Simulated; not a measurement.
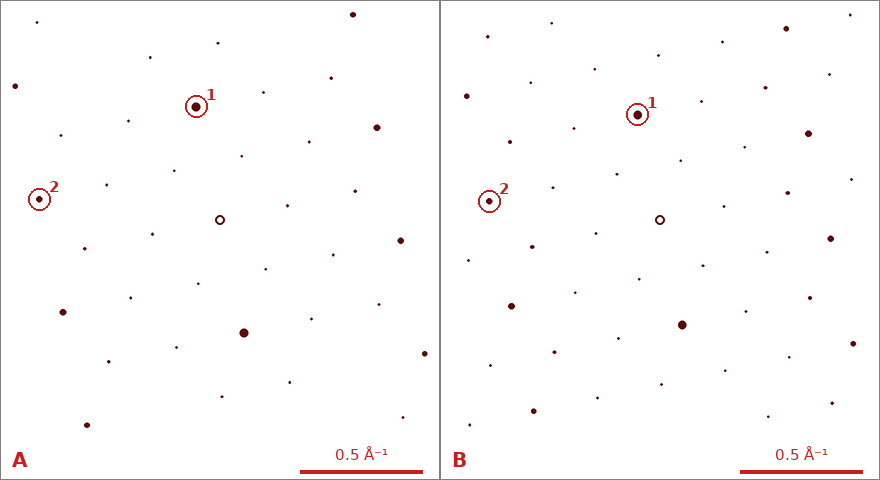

Kinematic electron diffraction patterns (200 kV, B = 0.5 Å², same scale) along [001] of the run's own cell, for the start and the end of one relaxation of Ca2Se3 with the program, DFT PBE, scalar-relativistic, plane waves, PAW. k mesh 12×12×12. The start is a generated model structure, and the relaxation ends in the nearest stationary point of its symmetry, not necessarily the ground state. Spot 1 is -1 1 0 and spot 2 is -3 -2 0 in both.

Start structure:

```
Ca Se
1.0
     2.09530    1.20972    9.09537
    -2.09530    1.20972    9.09537
     0.00000   -2.41945    9.09537
Ca Se
2 3
Direct
  0.39695 0.39695 0.39695
  0.60305 0.60305 0.60305
  0.00000 0.00000 0.00000
  0.20747 0.20747 0.20747
  0.79253 0.79253 0.79253
```

**Which pattern belongs to the start structure, and which to the relaxed one?**

A is the start: its cell gives d(1) = 2.095 Å, d(2) = 1.330 Å and an angle of 71.5°. B is the relaxed structure, with d(1) = 2.255 Å (+7.6 %), d(2) = 1.410 Å (+6.0 %) and 71.8°.

**What did the relaxation do to the structure and the energy?**

The volume changed by +0.9 % to 27.91 Å³ an atom; with the mean shift removed, the atoms moved by up to 0.15 Å relative to the cell; the space group stayed R-3m (No. 166); the free energy fell by 19 meV an atom. Relaxed cell: a = 8.341 Å, b = 8.341 Å, c = 8.341 Å, α = 31.37°, β = 31.37°, γ = 31.37°.

Run time: the PBE cell relaxation behind this (5 atoms in its input) took 9.8 min of wall time on one thread of Arm Neoverse V2, with a peak memory of 0.92 GiB. Launch command: `dft run input.yaml --threads 1 --pin off --max-ram 2560MiB --backend cpu --events-out ev --progress --plain --runs-dir out`. The host was shared, and the program was a development build.
